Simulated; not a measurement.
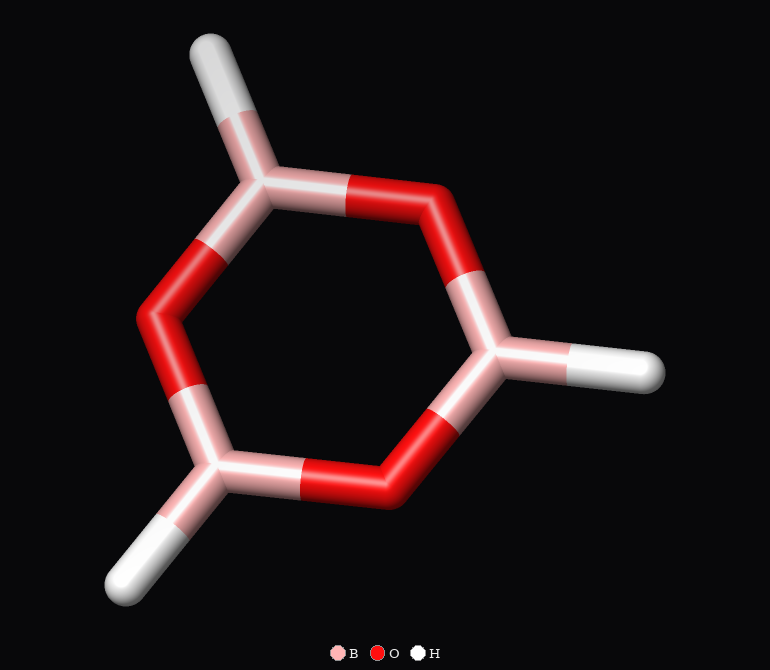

The picture shows a molecular structure as a stick model.

**Count the atoms of each element.**

B3H3O3, 9 atoms: 3 boron, 3 hydrogen and 3 oxygen.

**Which point group does it belong to?**

D3h.

**Name functional groups in it.**

Among them: B–H bond.

**How many bonds of each kind are drawn?**

6 B–O, 3 B–H.

**Give a SMILES string for it.**

B1OBOBO1

The parts below concern this one geometry. Atoms keep their numbers from picture to picture. Computed geometry: PBE0-D4/def2-TZVP optimisation.

Geometry

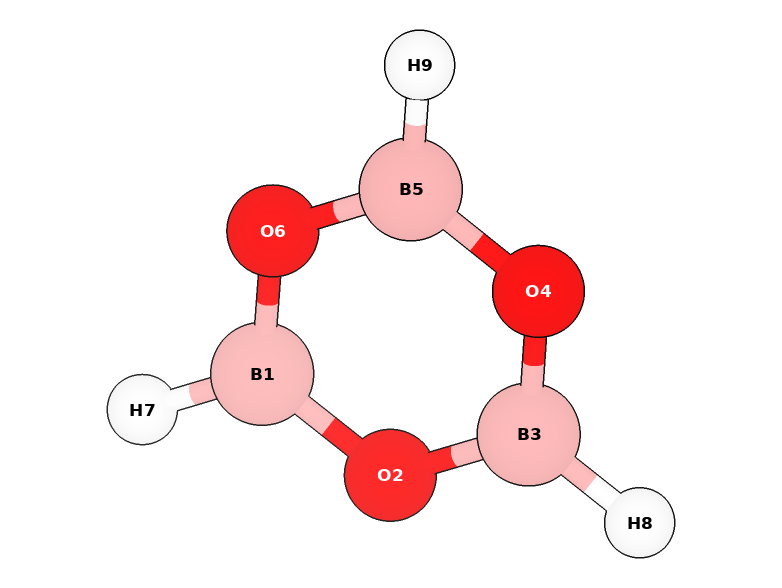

**How are the neighbours of atom 1 arranged?**

B1 has 3 neighbours (O2 at 1.37, O6 at 1.37, H7 at 1.19 Å); the arrangement is trigonal planar.

**Describe the coordination of atom 2.**

O2 has 2 neighbours (B1 at 1.37, B3 at 1.37 Å); the arrangement is bent.

**What is the dihedral angle B1–O2–B3–O4?**

0° in size, that is syn (eclipsed).

Vibrations

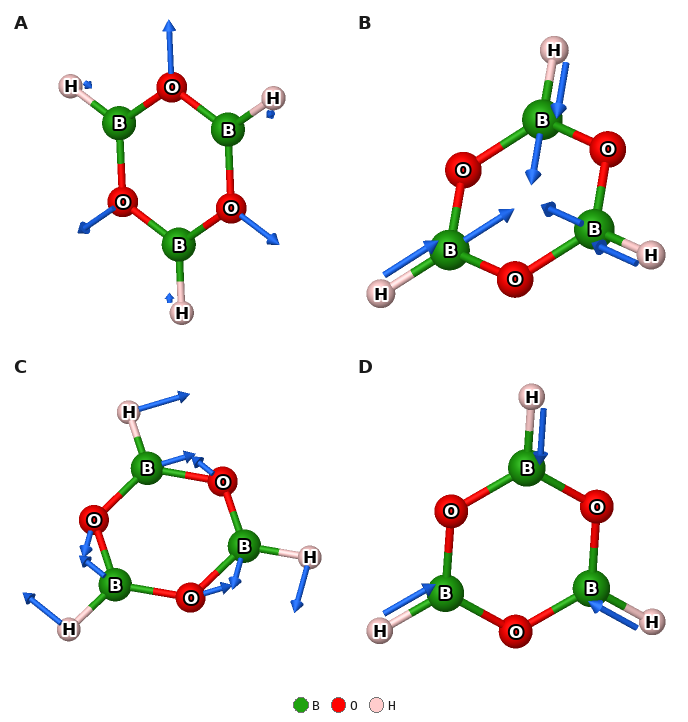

4 normal modes of one molecule or complex, as arrows. Harmonic vibrations computed with RKS PBE0-D4/def2-TZVP at a stationary point of the same level.

**Match the panels to the wavenumbers 810 cm⁻¹, 1016 cm⁻¹, 1199 cm⁻¹, 2697 cm⁻¹.**

A: 810 cm⁻¹
B: 1016 cm⁻¹
C: 1199 cm⁻¹, out-of-phase stretching of 6 B–O bonds
D: 2697 cm⁻¹, in-phase stretching of 3 B–H bonds

Levels of theory compared

Program: an electronic-structure code.

Tabulate HOMO–LUMO gap (eV), HOMO energy (eV) at these levels: B3LYP-D4/def2-TZVPP; B97M-V/def2-TZVPP; BHLYP-D4/def2-TZVPP; CAM-B3LYP-D4/def2-TZVPP; PBE0-D4/def2-QZVPP; PBE0-D4/def2-SVP; r2SCAN-D4/def2-TZVPP; r2SCAN0-D4/def2-TZVPP; r2SCANh-D4/def2-TZVPP; revPBE-D4/def2-TZVPP; ωB97M-V/def2-SVP; ωB97M-V/def2-TZVPP.

```tsv
level	HOMO–LUMO gap (eV)	HOMO energy (eV)
B3LYP-D4/def2-TZVPP	8.57	−9.41
B97M-V/def2-TZVPP	7.27	−8.53
BHLYP-D4/def2-TZVPP	11.74	−11.22
CAM-B3LYP-D4/def2-TZVPP	11.65	−11.13
PBE0-D4/def2-QZVPP	9.04	−9.66
PBE0-D4/def2-SVP	9.10	−9.62
r2SCAN-D4/def2-TZVPP	7.16	−8.38
r2SCAN0-D4/def2-TZVPP	9.59	−9.89
r2SCANh-D4/def2-TZVPP	8.14	−8.98
revPBE-D4/def2-TZVPP	6.43	−7.96
ωB97M-V/def2-SVP	13.59	−11.98
ωB97M-V/def2-TZVPP	13.45	−12.04
```

Charges

The questions are on Mulliken charges. Properties computed with RKS r2SCAN-D4/def2-TZVPP.

List the Mulliken charges.

```json
{"atom": "B1", "value (e)": "0.34"}
{"atom": "O2", "value (e)": "−0.35"}
{"atom": "B3", "value (e)": "0.34"}
{"atom": "O4", "value (e)": "−0.35"}
{"atom": "B5", "value (e)": "0.34"}
{"atom": "O6", "value (e)": "−0.35"}
{"atom": "H7", "value (e)": "0.02"}
{"atom": "H8", "value (e)": "0.02"}
{"atom": "H9", "value (e)": "0.02"}
```

Mulliken values depend strongly on the basis set and can even reverse the polarity of a bond.

Run times: 14 timed runs behind this (inputs of 9 atoms) needed 0.65 to 87 s of wall time each (median 3 s), on 4 threads (processor not recorded). Of these: PBE0-D4/def2-SVP single point, 0.65 s; wB97M-V/def2-SVP single point, 2 s; B3LYP-D4/def2-TZVPP single point, 2.9 s; r2SCAN0-D4/def2-TZVPP single point, 3.1 s; B97M-V/def2-TZVPP single point, 4.6 s; PBE0-D4/def2-TZVP vibrational analysis, 87 s. Each time covers all that its run computed. The program was a development build.
